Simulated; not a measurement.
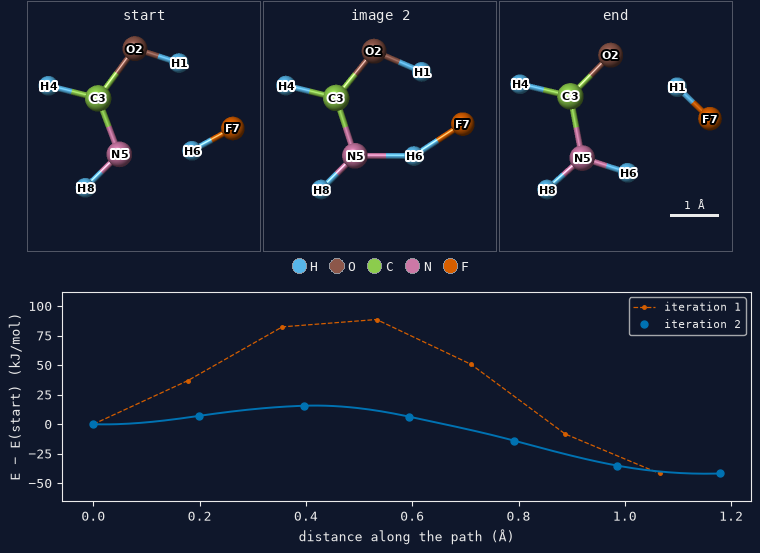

NEB run on CH$_{4}$FNO. Images are numbered from 0 (start) to 6 (end). The plot follows the band through its iterations. A ball-and-stick model, seen face on.

Method: RKS PBE0-D4/def2-SVP. Run with 5 movable images; climbing image.

Q: Did the band converge, and can the barrier be trusted?

A: The run is converged, with reservations. The band converged in 2 iterations. The largest component of the band force went from 2.8 to 1.4 eV/Å. The climbing image converged on the top of the path. Its curvatures weren't checked. The largest force component is 0.48 eV/Å at the start and 0.35 eV/Å at the end; unless such forces sit on atoms held in place, that end is no minimum, and the barrier measured from it can be far off. The settings are unsound (tolerance too loose), so the numbers of this run aren't to be trusted. The first iteration put the highest image at 88.7 kJ/mol. Forward barrier 15.6 kJ/mol, backward barrier 57.4 kJ/mol, with image 2 at the top; the reaction energy is −41.8 kJ/mol.

The run took 11 s on 2 threads of Intel Xeon 6975P-C, with other jobs on the host.
